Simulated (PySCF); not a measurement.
# COSe: NMR shieldings

Aim: compute the NMR shieldings of COSe (`O=C=[Se]`).

Programs: PySCF 2.14.0, with routines of our own; each step states its level. All values are computed. Atoms count from 0.

## 1. The starting structure

3 atoms, charge 0, multiplicity 1; geometry from: GFN2-xTB.

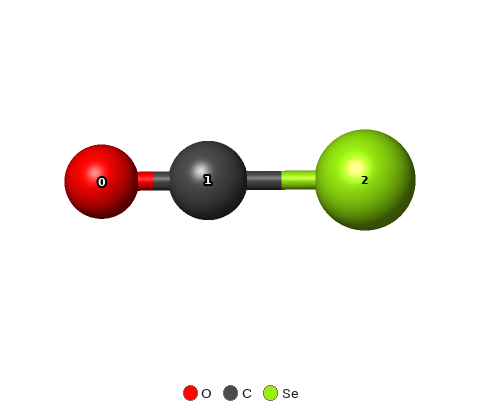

The starting geometry (oxygen red, carbon dark grey, selenium green).

## 2. Relaxing the molecule at PBE0-D3(BJ)/def2-SVP

The job: settings as JSON, then the geometry in Å.

```
{"job": {"xc": "PBE0", "basis": "def2-SVP", "d3": "d3bj", "grid": 1, "maxiter": 30, "shake": 0.01, "kind": "geom"}, "charge": 0, "multiplicity": 1}
O     -1.121700     0.742800    -0.002300
C     -0.149660     0.183990    -0.006620
Se     1.277370    -0.651330    -0.010260
```

Run with:

```console
OMP_NUM_THREADS=1 python heavy_run.py task.json out
```

One launch serves the whole session: the jobs run in the order shown.

The log of the run:

```text
step   0  E = -2514.10282912  max force = 0.074354
step   1  E = -2514.10769496  max force = 0.015591
step   2  E = -2514.10782927  max force = 0.005211
step   3  E = -2514.10784353  max force = 0.000148
optimisation converged
```

It took 3.9 s on 1 thread of Intel Xeon Platinum 8375C at 2.90GHz, shared host; peak memory 0.28 GiB.

Relaxation path:

```
step  energy from step 0 (eV)  largest force component (eV/Å)
   0                   0.0000                          3.8234
   1                  -0.1324                          0.8017
   2                  -0.1361                          0.2680
   3                  -0.1364                          0.0076
```

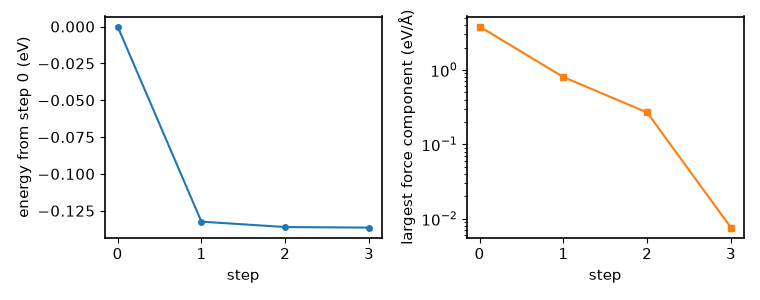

Energy and largest force along the relaxation.

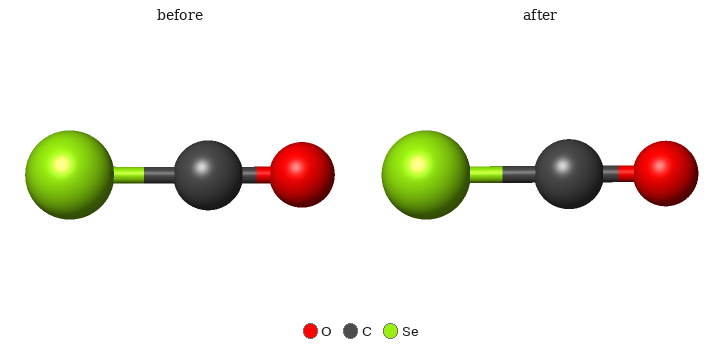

Before and after, at one scale.

Distances of close pairs at the start and the end, largest changes first:

| bond | before (Å) | after (Å) | change (Å) |
| --- | --- | --- | --- |
| C1–Se2 | 1.654 | 1.707 | +0.054 |
| O0–C1 | 1.121 | 1.154 | +0.033 |

The end geometry stands in the next job.

```csv
at the end point,value
point group (found at 0.08 Å tolerance),Cinfv
"rotational constants (GHz, main isotopes)","4.036, 4.036"
dipole moment (D),0.69
```

## 3. NMR shieldings: PBE0/pcJ-1 Se:dyall-v2z (PBE0), spin–orbit

The job: settings as JSON, then the geometry in Å.

```
{"job": {"kind": "hnmr", "xc": "PBE0", "basis": {"default": "pcJ-1", "Se": "dyall-v2z"}, "rel": "so"}, "charge": 0, "multiplicity": 1}
O     -1.191103     0.818887     0.009117
C     -0.190615     0.244096    -0.001111
Se     1.289118    -0.607137    -0.016038
```

With the program's defaults for keys left out, this is: PBE0/pcJ-1 Se:dyall-v2z GIAO NMR shielding, X2C with spin-orbit coupling, screened-nuclear two-electron part, Gaussian nuclei, gas phase.

The log of the run:

```text
spin-free SCF
coarse grid: 17696 points
cycle   1  E = -2542.8450051252  dE =  4.291e-01  |g| = 6.609e-01  |ddm| = 2.012e+00
cycle   2  E = -2542.5128436338  dE =  3.322e-01  |g| = 1.501e+00  |ddm| = 9.811e-01
cycle   3  E = -2542.9128370505  dE = -4.000e-01  |g| = 1.705e-01  |ddm| = 7.551e-01
cycle   4  E = -2542.9161102672  dE = -3.273e-03  |g| = 1.467e-01  |ddm| = 2.930e-01
cycle   5  E = -2542.9217833691  dE = -5.673e-03  |g| = 1.791e-02  |ddm| = 1.190e-01
cycle   6  E = -2542.9218370724  dE = -5.370e-05  |g| = 2.603e-03  |ddm| = 1.136e-02
cycle   7  E = -2542.9218378265  dE = -7.541e-07  |g| = 7.487e-04  |ddm| = 1.977e-03
final grid: 35496 points
cycle   8  E = -2542.9219771837  dE = -2.577e-08  |g| = 1.063e-03  |ddm| = 1.062e-03
cycle   9  E = -2542.9219769158  dE =  2.679e-07  |g| = 1.253e-03  |ddm| = 1.586e-03
cycle  10  E = -2542.9219772181  dE = -3.023e-07  |g| = 5.706e-04  |ddm| = 1.503e-03
cycle  11  E = -2542.9219772959  dE = -7.784e-08  |g| = 1.525e-04  |ddm| = 5.406e-04
cycle  12  E = -2542.9219772976  dE = -1.737e-09  |g| = 8.687e-05  |ddm| = 9.092e-05
converged SCF energy = -2542.9219772976
two-component SCF
cycle   1  E = -2542.8666421429  dE = -2.543e+03  |FDS-SDF| = 1.945e+01
cycle   2  E = -2542.9862053840  dE = -1.196e-01  |FDS-SDF| = 8.762e-02
cycle   3  E = -2542.9863211413  dE = -1.158e-04  |FDS-SDF| = 3.872e-03
cycle   4  E = -2542.9863309945  dE = -9.853e-06  |FDS-SDF| = 2.225e-03
cycle   5  E = -2542.9863324486  dE = -1.454e-06  |FDS-SDF| = 1.485e-03
cycle   6  E = -2542.9863334131  dE = -9.644e-07  |FDS-SDF| = 7.839e-04
cycle   7  E = -2542.9863336093  dE = -1.962e-07  |FDS-SDF| = 1.670e-04
cycle   8  E = -2542.9863336335  dE = -2.421e-08  |FDS-SDF| = 7.712e-05
converged, E = -2542.9863336335

Field gradients (au) and densities at the nuclei (bohr^-3)
atom        Vxx        Vyy        Vzz        centre      nuclear mean
  0 O     -0.0881    -0.0882     0.1762        311.521        311.511
  1 C      0.2181     0.2183    -0.4364        126.316        126.314
  2 Se    -2.6913    -2.6915     5.3828      36604.394      36556.145
without picture change
  2 Se                           5.5537                     58353.351

Core orbital energies (eV)
atom   shell        mean    spread
  2 Se 1s       -12551.750   0.000
  2 Se 2s        -1628.046   0.000
  2 Se 3s         -222.646   0.000
  2 Se 4s          -20.515   0.000
  2 Se 2p1/2     -1458.791   0.000
  2 Se 2p3/2     -1417.168   0.052
  2 Se 3p1/2      -164.373   0.000
  2 Se 3p3/2      -158.406   0.206
  2 Se 3d3/2       -57.993   0.250
  2 Se 3d5/2       -57.089   0.337

Shielding tensors (ppm)
atom      isotropic    diamagn.    paramagn.     s11        s22        s33       span
  0 O        23.59      398.77     -375.19    -173.57    -173.56     417.89     591.45
  1 C        22.83      260.40     -237.57    -111.38    -111.38     291.26     402.63
  2 Se     2548.51     2874.28     -325.77    2190.56    2190.56    3264.42    1073.87
```

It took 17 s on 1 thread of Intel Xeon Platinum 8375C at 2.90GHz, shared host; peak memory 0.74 GiB.

In short:

```csv
quantity,value
energy from spin-orbit coupling,-0.0644 Eh
```

The fields below are evaluated on a grid from the run's orbitals.

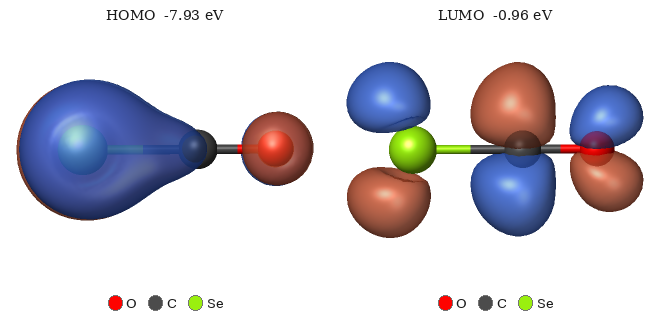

Frontier orbitals at PBE0/dyall-v2z+pcJ-1; each surface holds 70 % of the orbital's density, blue and red mark the sign.

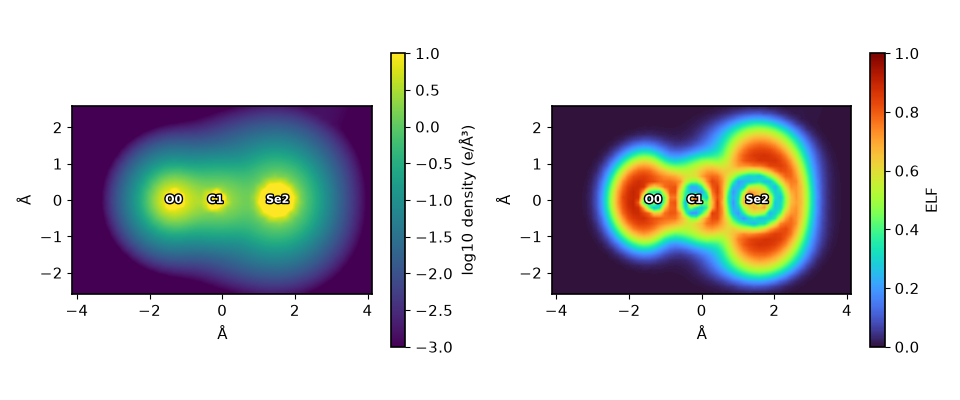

Density (left) and ELF (right) in a plane through or near 3 of the atoms.

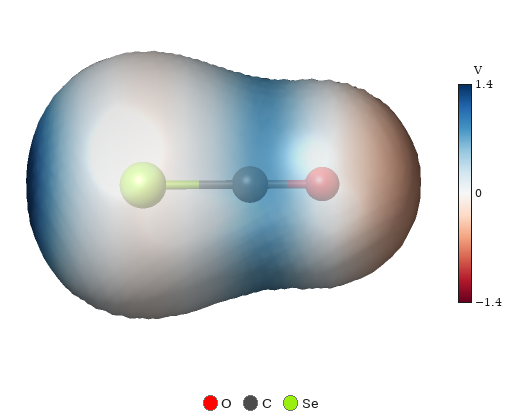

The potential that a unit positive charge feels on the 0.002 e/bohr³ surface, from -0.56 V near O0 to 1.40 V near Se2.

## 4. NMR shieldings: KT2/pcJ-1 Se:dyall-v2z (KT2), spin–orbit

The job: settings as JSON, then the geometry in Å.

```
{"job": {"kind": "hnmr", "xc": "KT2", "basis": {"default": "pcJ-1", "Se": "dyall-v2z"}, "rel": "so"}, "charge": 0, "multiplicity": 1}
O     -1.191103     0.818887     0.009117
C     -0.190615     0.244096    -0.001111
Se     1.289118    -0.607137    -0.016038
```

Level: KT2/pcJ-1 Se:dyall-v2z GIAO NMR shielding, X2C with spin-orbit coupling, screened-nuclear two-electron part, Gaussian nuclei, gas phase.

The log of the run:

```text
spin-free SCF
coarse grid: 17696 points
cycle   1  E = -2554.7375077901  dE =  4.318e-01  |g| = 1.288e+00  |ddm| = 2.061e+00
cycle   2  E = -2553.7399411388  dE =  9.976e-01  |g| = 2.329e+00  |ddm| = 1.585e+00
cycle   3  E = -2554.6109519539  dE = -8.710e-01  |g| = 1.001e+00  |ddm| = 1.844e+00
cycle   4  E = -2554.7543437672  dE = -1.434e-01  |g| = 5.813e-01  |ddm| = 1.140e+00
cycle   5  E = -2554.8220786749  dE = -6.773e-02  |g| = 2.413e-01  |ddm| = 7.271e-01
cycle   6  E = -2554.8398803087  dE = -1.780e-02  |g| = 5.247e-02  |ddm| = 2.751e-01
cycle   7  E = -2554.8404765705  dE = -5.963e-04  |g| = 1.086e-02  |ddm| = 5.241e-02
cycle   8  E = -2554.8405110858  dE = -3.452e-05  |g| = 2.465e-03  |ddm| = 1.142e-02
cycle   9  E = -2554.8405122691  dE = -1.183e-06  |g| = 6.374e-04  |ddm| = 2.130e-03
final grid: 35496 points
cycle  10  E = -2554.8405782245  dE =  4.486e-07  |g| = 2.057e-02  |ddm| = 2.487e-03
cycle  11  E = -2554.8405575509  dE =  2.067e-05  |g| = 9.507e-03  |ddm| = 9.248e-03
cycle  12  E = -2554.8403988666  dE =  1.587e-04  |g| = 2.698e-02  |ddm| = 2.830e-02
cycle  13  E = -2554.8405797659  dE = -1.809e-04  |g| = 3.274e-04  |ddm| = 2.114e-02
cycle  14  E = -2554.8405797919  dE = -2.599e-08  |g| = 3.259e-05  |ddm| = 2.722e-04
cycle  15  E = -2554.8405797922  dE = -2.797e-10  |g| = 1.110e-05  |ddm| = 3.981e-05
converged SCF energy = -2554.8405797922
two-component SCF
cycle   1  E = -2554.7849030963  dE = -2.555e+03  |FDS-SDF| = 1.953e+01
cycle   2  E = -2554.9051266499  dE = -1.202e-01  |FDS-SDF| = 6.923e-03
cycle   3  E = -2554.9051261143  dE =  5.356e-07  |FDS-SDF| = 2.918e-03
cycle   4  E = -2554.9051227009  dE =  3.413e-06  |FDS-SDF| = 4.361e-03
cycle   5  E = -2554.9051262906  dE = -3.590e-06  |FDS-SDF| = 1.562e-03
cycle   6  E = -2554.9051268952  dE = -6.046e-07  |FDS-SDF| = 1.043e-04
cycle   7  E = -2554.9051268957  dE = -4.829e-10  |FDS-SDF| = 8.051e-05
converged, E = -2554.9051268957

Field gradients (au) and densities at the nuclei (bohr^-3)
atom        Vxx        Vyy        Vzz        centre      nuclear mean
  0 O     -0.1128    -0.1130     0.2259        321.104        321.093
  1 C      0.1912     0.1914    -0.3826        131.673        131.671
  2 Se    -2.5979    -2.5980     5.1959      37139.015      37086.583
without picture change
  2 Se                           5.3605                     59321.766

Core orbital energies (eV)
atom   shell        mean    spread
  2 Se 1s       -12535.765   0.000
  2 Se 2s        -1614.168   0.000
  2 Se 3s         -215.961   0.000
  2 Se 4s          -19.686   0.000
  2 Se 2p1/2     -1446.443   0.000
  2 Se 2p3/2     -1404.960   0.054
  2 Se 3p1/2      -158.594   0.000
  2 Se 3p3/2      -152.730   0.212
  2 Se 3d3/2       -54.526   0.238
  2 Se 3d5/2       -53.642   0.321

Shielding tensors (ppm)
atom      isotropic    diamagn.    paramagn.     s11        s22        s33       span
  0 O        36.18      402.91     -366.73    -156.54    -156.54     421.62     578.15
  1 C        41.77      263.58     -221.81     -84.94     -84.94     295.18     380.12
  2 Se     2573.98     2881.22     -307.24    2223.57    2223.57    3274.80    1051.23
```

It took 6.6 s on 1 thread of Intel Xeon Platinum 8375C at 2.90GHz, shared host; peak memory 0.56 GiB.

Key values:

```
                       quantity       value
energy from spin-orbit coupling  -0.0645 Eh
```

## 5. NMR shieldings: B3LYP/pcJ-1 Se:dyall-v2z (B3LYP), spin–orbit

The job: settings as JSON, then the geometry in Å.

```
{"job": {"kind": "hnmr", "xc": "B3LYP", "basis": {"default": "pcJ-1", "Se": "dyall-v2z"}, "rel": "so"}, "charge": 0, "multiplicity": 1}
O     -1.191103     0.818887     0.009117
C     -0.190615     0.244096    -0.001111
Se     1.289118    -0.607137    -0.016038
```

Method: B3LYP/pcJ-1 Se:dyall-v2z GIAO NMR shielding, X2C with spin-orbit coupling, screened-nuclear two-electron part, Gaussian nuclei, gas phase.

The log of the run:

```text
spin-free SCF
coarse grid: 17696 points
cycle   1  E = -2543.2919720202  dE =  4.255e-01  |g| = 6.857e-01  |ddm| = 2.013e+00
cycle   2  E = -2542.8162556553  dE =  4.757e-01  |g| = 1.746e+00  |ddm| = 1.110e+00
cycle   3  E = -2543.3616049255  dE = -5.453e-01  |g| = 2.093e-01  |ddm| = 9.151e-01
cycle   4  E = -2543.3698457221  dE = -8.241e-03  |g| = 1.519e-01  |ddm| = 3.365e-01
cycle   5  E = -2543.3756520351  dE = -5.806e-03  |g| = 2.030e-02  |ddm| = 1.159e-01
cycle   6  E = -2543.3757405617  dE = -8.853e-05  |g| = 2.540e-03  |ddm| = 1.567e-02
cycle   7  E = -2543.3757414864  dE = -9.247e-07  |g| = 7.233e-04  |ddm| = 1.878e-03
final grid: 35496 points
cycle   8  E = -2543.3758302157  dE = -2.771e-09  |g| = 8.988e-04  |ddm| = 9.437e-04
cycle   9  E = -2543.3758300952  dE =  1.206e-07  |g| = 1.138e-03  |ddm| = 1.114e-03
cycle  10  E = -2543.3758302645  dE = -1.693e-07  |g| = 3.385e-04  |ddm| = 9.281e-04
cycle  11  E = -2543.3758302918  dE = -2.732e-08  |g| = 4.504e-05  |ddm| = 2.947e-04
cycle  12  E = -2543.3758302921  dE = -2.660e-10  |g| = 2.130e-05  |ddm| = 3.528e-05
converged SCF energy = -2543.3758302921
two-component SCF
cycle   1  E = -2543.3204364669  dE = -2.543e+03  |FDS-SDF| = 1.946e+01
cycle   2  E = -2543.4402513231  dE = -1.198e-01  |FDS-SDF| = 7.067e-02
cycle   3  E = -2543.4403375175  dE = -8.619e-05  |FDS-SDF| = 3.199e-03
cycle   4  E = -2543.4403436610  dE = -6.144e-06  |FDS-SDF| = 2.572e-03
cycle   5  E = -2543.4403446344  dE = -9.734e-07  |FDS-SDF| = 1.241e-03
cycle   6  E = -2543.4403451820  dE = -5.477e-07  |FDS-SDF| = 8.661e-04
cycle   7  E = -2543.4403453926  dE = -2.105e-07  |FDS-SDF| = 1.410e-04
cycle   8  E = -2543.4403454006  dE = -8.051e-09  |FDS-SDF| = 1.075e-04
cycle   9  E = -2543.4403454047  dE = -4.107e-09  |FDS-SDF| = 1.413e-05
converged, E = -2543.4403454047

Field gradients (au) and densities at the nuclei (bohr^-3)
atom        Vxx        Vyy        Vzz        centre      nuclear mean
  0 O     -0.0813    -0.0814     0.1627        311.651        311.641
  1 C      0.2243     0.2244    -0.4486        126.466        126.464
  2 Se    -2.7575    -2.7577     5.5152      36607.769      36559.367
without picture change
  2 Se                           5.6905                     58361.672

Core orbital energies (eV)
atom   shell        mean    spread
  2 Se 1s       -12540.322   0.000
  2 Se 2s        -1623.609   0.000
  2 Se 3s         -220.464   0.000
  2 Se 4s          -20.090   0.000
  2 Se 2p1/2     -1455.491   0.000
  2 Se 2p3/2     -1413.912   0.053
  2 Se 3p1/2      -162.693   0.000
  2 Se 3p3/2      -156.740   0.209
  2 Se 3d3/2       -57.099   0.249
  2 Se 3d5/2       -56.199   0.335

Shielding tensors (ppm)
atom      isotropic    diamagn.    paramagn.     s11        s22        s33       span
  0 O        21.40      399.87     -378.47    -176.95    -176.95     418.10     595.05
  1 C        18.45      260.20     -241.76    -118.01    -118.01     291.35     409.36
  2 Se     2520.63     2874.60     -353.97    2149.21    2149.21    3263.48    1114.27
```

Wall time 15 s (1 thread of Intel Xeon Platinum 8375C at 2.90GHz, shared host); peak memory 0.74 GiB.

In short:

```csv
quantity,value
energy from spin-orbit coupling,-0.0645 Eh
```

## 6. NMR shieldings: BHandHLYP/pcJ-1 Se:dyall-v2z (BHandHLYP), spin–orbit

The job: settings as JSON, then the geometry in Å.

```
{"job": {"kind": "hnmr", "xc": "BHandHLYP", "basis": {"default": "pcJ-1", "Se": "dyall-v2z"}, "rel": "so"}, "charge": 0, "multiplicity": 1}
O     -1.191103     0.818887     0.009117
C     -0.190615     0.244096    -0.001111
Se     1.289118    -0.607137    -0.016038
```

Level: BHandHLYP/pcJ-1 Se:dyall-v2z GIAO NMR shielding, X2C with spin-orbit coupling, screened-nuclear two-electron part, Gaussian nuclei, gas phase.

The log of the run:

```text
spin-free SCF
coarse grid: 17696 points
cycle   1  E = -2543.1396036572  dE =  4.594e-01  |g| = 6.665e-01  |ddm| = 1.965e+00
cycle   2  E = -2543.0039577416  dE =  1.356e-01  |g| = 1.121e+00  |ddm| = 8.574e-01
cycle   3  E = -2543.2267537256  dE = -2.228e-01  |g| = 7.887e-02  |ddm| = 5.221e-01
cycle   4  E = -2543.2274676044  dE = -7.139e-04  |g| = 6.781e-02  |ddm| = 1.288e-01
cycle   5  E = -2543.2285848875  dE = -1.117e-03  |g| = 9.551e-03  |ddm| = 5.469e-02
cycle   6  E = -2543.2285921711  dE = -7.284e-06  |g| = 2.121e-03  |ddm| = 4.054e-03
final grid: 35496 points
cycle   7  E = -2543.2286526579  dE = -2.715e-07  |g| = 1.986e-03  |ddm| = 2.005e-03
cycle   8  E = -2543.2286523641  dE =  2.938e-07  |g| = 2.438e-03  |ddm| = 1.706e-03
cycle   9  E = -2543.2286529195  dE = -5.554e-07  |g| = 3.764e-04  |ddm| = 1.232e-03
cycle  10  E = -2543.2286529464  dE = -2.690e-08  |g| = 6.100e-05  |ddm| = 2.539e-04
cycle  11  E = -2543.2286529474  dE = -9.532e-10  |g| = 8.806e-06  |ddm| = 7.422e-05
converged SCF energy = -2543.2286529474
two-component SCF
cycle   1  E = -2543.1733672675  dE = -2.543e+03  |FDS-SDF| = 1.944e+01
cycle   2  E = -2543.2925765351  dE = -1.192e-01  |FDS-SDF| = 1.708e-01
cycle   3  E = -2543.2928871809  dE = -3.106e-04  |FDS-SDF| = 9.969e-03
cycle   4  E = -2543.2929218683  dE = -3.469e-05  |FDS-SDF| = 3.196e-03
cycle   5  E = -2543.2929345577  dE = -1.269e-05  |FDS-SDF| = 1.940e-03
cycle   6  E = -2543.2929379398  dE = -3.382e-06  |FDS-SDF| = 9.522e-04
cycle   7  E = -2543.2929393702  dE = -1.430e-06  |FDS-SDF| = 2.923e-04
cycle   8  E = -2543.2929394571  dE = -8.691e-08  |FDS-SDF| = 2.088e-04
cycle   9  E = -2543.2929395109  dE = -5.380e-08  |FDS-SDF| = 6.488e-05
cycle  10  E = -2543.2929395172  dE = -6.279e-09  |FDS-SDF| = 3.022e-05
converged, E = -2543.2929395172

Field gradients (au) and densities at the nuclei (bohr^-3)
atom        Vxx        Vyy        Vzz        centre      nuclear mean
  0 O     -0.0830    -0.0831     0.1661        311.316        311.305
  1 C      0.2749     0.2750    -0.5499        126.322        126.319
  2 Se    -2.9117    -2.9118     5.8236      36584.312      36536.083
without picture change
  2 Se                           6.0102                     58315.262

Core orbital energies (eV)
atom   shell        mean    spread
  2 Se 1s       -12615.582   0.000
  2 Se 2s        -1651.213   0.000
  2 Se 3s         -232.060   0.000
  2 Se 4s          -22.455   0.000
  2 Se 2p1/2     -1478.387   0.000
  2 Se 2p3/2     -1436.438   0.045
  2 Se 3p1/2      -172.118   0.000
  2 Se 3p3/2      -166.024   0.198
  2 Se 3d3/2       -62.618   0.261
  2 Se 3d5/2       -61.681   0.352

Shielding tensors (ppm)
atom      isotropic    diamagn.    paramagn.     s11        s22        s33       span
  0 O        19.73      399.22     -379.50    -179.51    -179.50     418.19     597.70
  1 C        13.58      260.14     -246.56    -124.73    -124.73     290.20     414.93
  2 Se     2540.17     2874.42     -334.25    2179.11    2179.11    3262.29    1083.18
```

Wall time 17 s (1 thread of Intel Xeon Platinum 8375C at 2.90GHz, shared host); peak memory 0.74 GiB.

From this job:

```
                       quantity       value
energy from spin-orbit coupling  -0.0643 Eh
```

## 7. Shieldings side by side

```csv
run,Se2,C1,O0,time
"step 3, PBE0/pcJ-1 Se:dyall-v2z (PBE0), spin–orbit",2548.5,22.8,23.6,17 s
"step 4, KT2/pcJ-1 Se:dyall-v2z (KT2), spin–orbit",2574.0,41.8,36.2,6.6 s
"step 5, B3LYP/pcJ-1 Se:dyall-v2z (B3LYP), spin–orbit",2520.6,18.4,21.4,15 s
"step 6, BHandHLYP/pcJ-1 Se:dyall-v2z (BHandHLYP), spin–orbit",2540.2,13.6,19.7,17 s
```

## 8. What came out

| quantity | value |
| --- | --- |
| point group | Cinfv |
| rotational constants (main isotopes) | 4.04, 4.04 GHz |
| energy from spin-orbit coupling (step 3, PBE0/pcJ-1 Se:dyall-v2z (PBE0), spin–orbit) | -0.0644 Eh |
| shieldings (step 3, PBE0/pcJ-1 Se:dyall-v2z (PBE0), spin–orbit) | O0 23.6, C1 22.8, Se2 2548.5 ppm |
| surface potential, least and greatest | -0.56 V and 1.40 V |
| energy from spin-orbit coupling (step 4, KT2/pcJ-1 Se:dyall-v2z (KT2), spin–orbit) | -0.0645 Eh |
| shieldings (step 4, KT2/pcJ-1 Se:dyall-v2z (KT2), spin–orbit) | O0 36.2, C1 41.8, Se2 2574.0 ppm |
| energy from spin-orbit coupling (step 5, B3LYP/pcJ-1 Se:dyall-v2z (B3LYP), spin–orbit) | -0.0645 Eh |
| shieldings (step 5, B3LYP/pcJ-1 Se:dyall-v2z (B3LYP), spin–orbit) | O0 21.4, C1 18.4, Se2 2520.6 ppm |
| energy from spin-orbit coupling (step 6, BHandHLYP/pcJ-1 Se:dyall-v2z (BHandHLYP), spin–orbit) | -0.0643 Eh |
| shieldings (step 6, BHandHLYP/pcJ-1 Se:dyall-v2z (BHandHLYP), spin–orbit) | O0 19.7, C1 13.6, Se2 2540.2 ppm |

**Reading.** Relaxing lowered the energy by 0.136 eV in 3 steps; the close pair that moved most is C1–Se2, from 1.654 to 1.707 Å. No frequency check was run at this level, so the end point may be a saddle. In step 3, Se2 has the widest tensor, 1074 ppm. Se2 moves most between the runs, by 53 ppm; the labels say what changes from run to run.
